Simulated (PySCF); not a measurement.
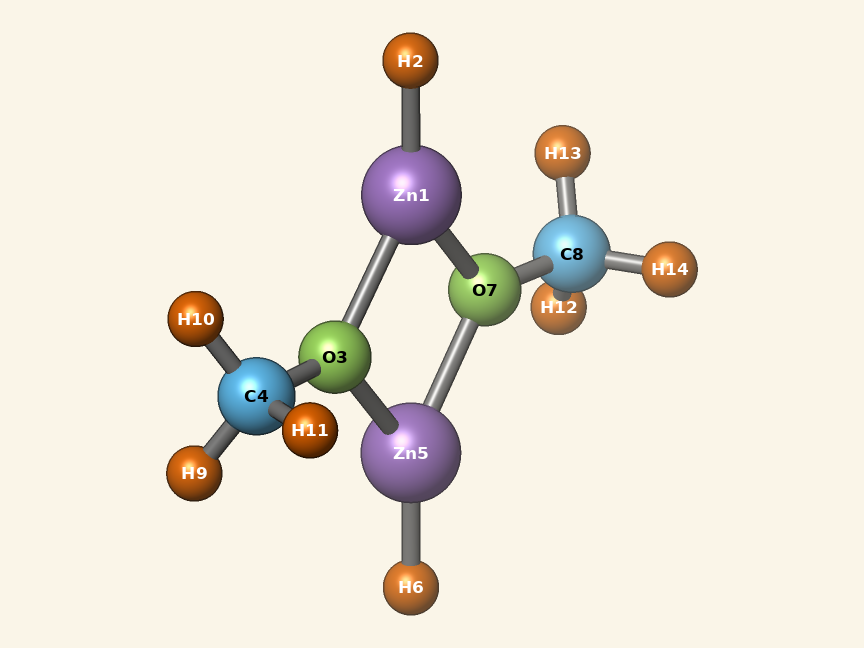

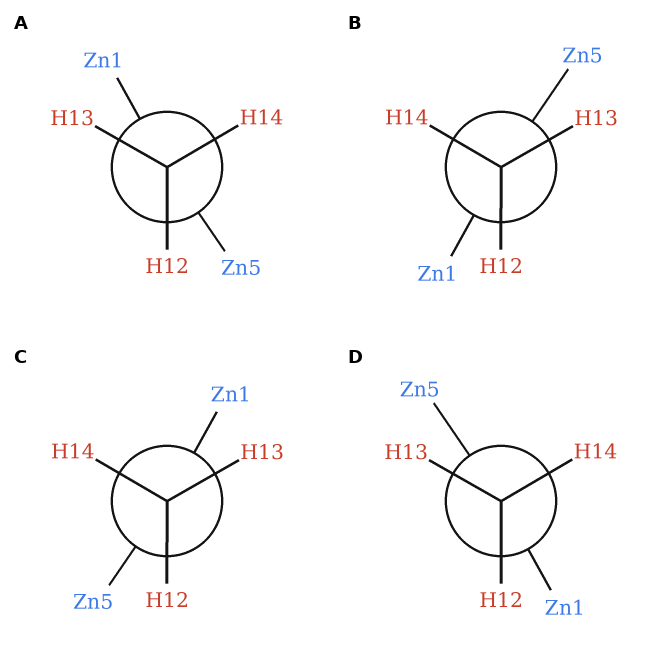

Distant atoms are faded towards the background colour. Bonds that would overlap in a projection are set slightly apart. Computed geometry: PBE0-D3(BJ)/def2-SVP optimisation. No frequency run is at hand to confirm it as a minimum.

### Which Newman projection shows the view along C8–O7, with C8 in front?

C. The torsion angle H12–C8–O7–Zn1 is −151°, antiperiplanar (anti).

Cost: the PBE0-D3(BJ)/def2-SVP geometry optimisation behind this (14 atoms in its input) took 4.2 min of wall time on one thread of Intel Xeon at 2.5 GHz, with a peak memory of 0.67 GiB. The host was shared with other jobs.
